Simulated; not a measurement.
# CH5ISi2: rigid scan of one bond length in Python

How does the energy of CH5ISi2 change as one bond is stretched? Wanted for CH5ISi2: a rigid scan of one bond length. SMILES: I[SiH]1C[SiH2]1.

Computed with an electronic-structure code, driven from Python. Level of theory: r2SCAN/def2-SVP.

## Step 1: The structure

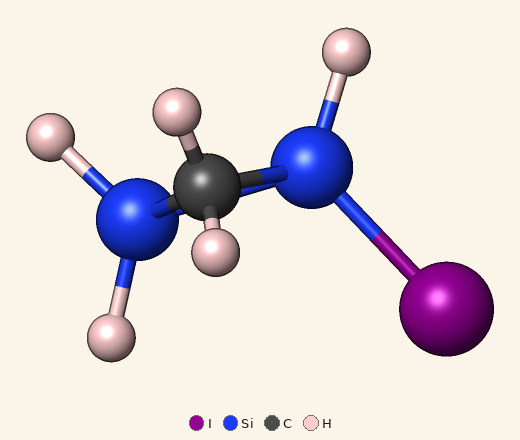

The structure that the script starts from, seen from a chosen angle (iodine purple, silicon blue, carbon dark grey, hydrogen pink).

No structure file is read: the coordinates are typed or built in the script.

## Step 2: The script

The input, scan.py:

```python
import logging
import sys

import dft as az
from ase import Atoms
import numpy as np

logging.basicConfig(stream=sys.stdout, format="%(levelname)s:%(name)s:%(message)s")
logger = logging.getLogger("ch5isi2")
logger.setLevel(logging.INFO)

atoms = Atoms(["I", "Si", "C", "Si", "H", "H", "H", "H", "H"], positions=[
    [-1.0103, -0.3251, -2.888],
    [-0.5373, 0.7522, -0.7928],
    [0.849, -0.0417, 0.0112],
    [-0.473, -0.5461, 1.0367],
    [-0.4769, 2.2297, -0.7204],
    [1.5871, 0.6363, 0.509],
    [1.4094, -0.8337, -0.514],
    [-0.7624, -1.9978, 0.9093],
    [-0.4971, 0.0799, 2.4319],
])
geometry = az.Crystal.molecule_from_ase(atoms)

symbols = [site.symbol for site in geometry.cartesian_sites]
start = np.array([site.position_ang for site in geometry.cartesian_sites])
axis = (start[8] - start[3]) / np.linalg.norm(start[8] - start[3])
moving = [8]
lengths, energies = [1.346, 1.407, 1.468, 1.529, 1.591, 1.652, 1.713, 1.805], []
for length in lengths:
    xyz = start.copy()
    xyz[moving] += (length - np.linalg.norm(start[8] - start[3])) * axis
    point = az.Crystal.molecule()
    for symbol, place in zip(symbols, xyz):
        point = point.atom(symbol, place.tolist())
    setup = (
        point.calculation()
        .basis(gaussian="def2-SVP")
        .functional("r2SCAN")
    )
    data = setup.run(threads=1).report
    energies.append(data["free_energy_ev"])
    logger.info(f"r = {length:6.3f} A  E = {energies[-1]:.5f} eV  <S^2> = {abs(data['mean_field']['state']['spin_squared']):.3f}")

fit = np.polynomial.Polynomial.fit(lengths, np.array(energies) - min(energies), 4).convert()
roots = [r.real for r in fit.deriv().roots() if abs(r.imag) < 1e-9 and fit.deriv(2)(r.real) > 0]
r_e = min(roots, key=lambda r: abs(r - lengths[int(np.argmin(energies))]))
logger.info(f"minimum of the fit at {r_e:.4f} A, force constant {fit.deriv(2)(r_e):.2f} eV/A^2")
```

## Step 3: What the engine is handed

The engine receives this input (first run):

```yaml
crystal:
  periodic: [false, false, false]
  atoms:
    - { symbol: I, position_ang: [-1.0103, -0.3251, -2.888] }
    - { symbol: Si, position_ang: [-0.5373, 0.7522, -0.7928] }
    - { symbol: C, position_ang: [0.849, -0.0417, 0.0112] }
    - { symbol: Si, position_ang: [-0.473, -0.5461, 1.0367] }
    - { symbol: H, position_ang: [-0.4769, 2.2297, -0.7204] }
    - { symbol: H, position_ang: [1.5871, 0.6363, 0.509] }
    - { symbol: H, position_ang: [1.4094, -0.8337, -0.514] }
    - { symbol: H, position_ang: [-0.7624, -1.9978, 0.9093] }
    - { symbol: H, position_ang: [-0.494210128126103, 0.004835278296285314, 2.264599201723606] }
basis:
  gaussian:
    orbitals: def2-SVP
hamiltonian:
  xc: r2scan
```

## Step 4: The run

On the command line:

```sh
$ python scan.py
```

Standard output:

```text
INFO:ch5isi2:r =  1.346 A  E = -24969.11319 eV  <S^2> = 0.000
INFO:ch5isi2:r =  1.407 A  E = -24969.27337 eV  <S^2> = 0.000
INFO:ch5isi2:r =  1.468 A  E = -24969.33785 eV  <S^2> = 0.000
INFO:ch5isi2:r =  1.529 A  E = -24969.32872 eV  <S^2> = 0.000
INFO:ch5isi2:r =  1.591 A  E = -24969.26214 eV  <S^2> = 0.000
INFO:ch5isi2:r =  1.652 A  E = -24969.15436 eV  <S^2> = 0.000
INFO:ch5isi2:r =  1.713 A  E = -24969.01567 eV  <S^2> = 0.000
INFO:ch5isi2:r =  1.805 A  E = -24968.76648 eV  <S^2> = 0.000
INFO:ch5isi2:minimum of the fit at 1.4894 A, force constant 18.05 eV/A^2
```

Run time: 59 s. Hardware: 1 thread of Arm Neoverse V1, shared host; peak memory 0.23 GiB.

## Step 5: Inputs of later runs

The engine's inputs for some of the other runs:

Run 3, against run 1:

```diff
@@ -12 +12 @@
-    - { symbol: H, position_ang: [-0.494210128126103, 0.004835278296285314, 2.264599201723606] }
+    - { symbol: H, position_ang: [-0.4961325914480826, 0.05477146251036165, 2.3758946717163845] }
```

Run 6, against run 1:

```diff
@@ -12 +12 @@
-    - { symbol: H, position_ang: [-0.494210128126103, 0.004835278296285314, 2.264599201723606] }
+    - { symbol: H, position_ang: [-0.49903204432713383, 0.1300850518168375, 2.543750134656313] }
```

Run 7, against run 1:

```diff
@@ -12 +12 @@
-    - { symbol: H, position_ang: [-0.494210128126103, 0.004835278296285314, 2.264599201723606] }
+    - { symbol: H, position_ang: [-0.49999327598812365, 0.15505314392387576, 2.599397869652702] }
```

## Step 6: What each run gave

The 8 runs, in the order started:

| run | distance (Å) | energy from run 3 (eV) | SCF cycles | CPU time (s) |
| --- | --- | --- | --- | --- |
| 1 | 1.35 | 0.2247 | 17 | 7.5 |
| 2 | 1.41 | 0.0645 | 17 | 7.4 |
| 3 | 1.47 | 0.0000 | 17 | 7.3 |
| 4 | 1.53 | 0.0091 | 17 | 7.2 |
| 5 | 1.59 | 0.0757 | 17 | 7.3 |
| 6 | 1.65 | 0.1835 | 17 | 7.4 |
| 7 | 1.71 | 0.3222 | 17 | 7.4 |
| 8 | 1.80 | 0.5714 | 18 | 7.1 |

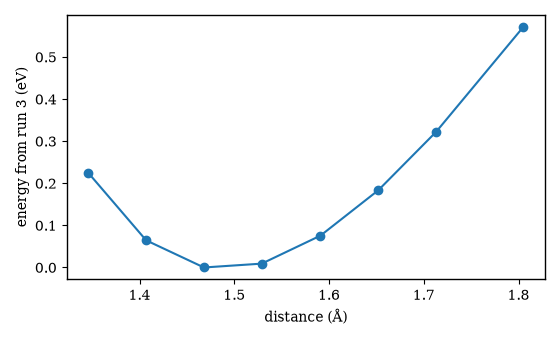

Energy against distance; lines join the points.

## Step 7: What came out

```
                        quantity     value
bond length at the fit's minimum  1.4894 Å
                   runs compared         8
                 range of energy  0.571 eV
      lowest point, distance (Å)      1.47
```

**Reading.** The lowest point, at 1.47, lies inside the range. The ends stand 0.225 and 0.571 eV above it. The distance scanned is the script's pair 3, 8. The rest of the molecule is held rigid at a force-field or estimated start geometry, and the basis set is modest; single-reference methods fail as a bond breaks. def2 sets replace the cores of elements past krypton by effective core potentials. The orbitals are restricted, so S² is zero by construction.
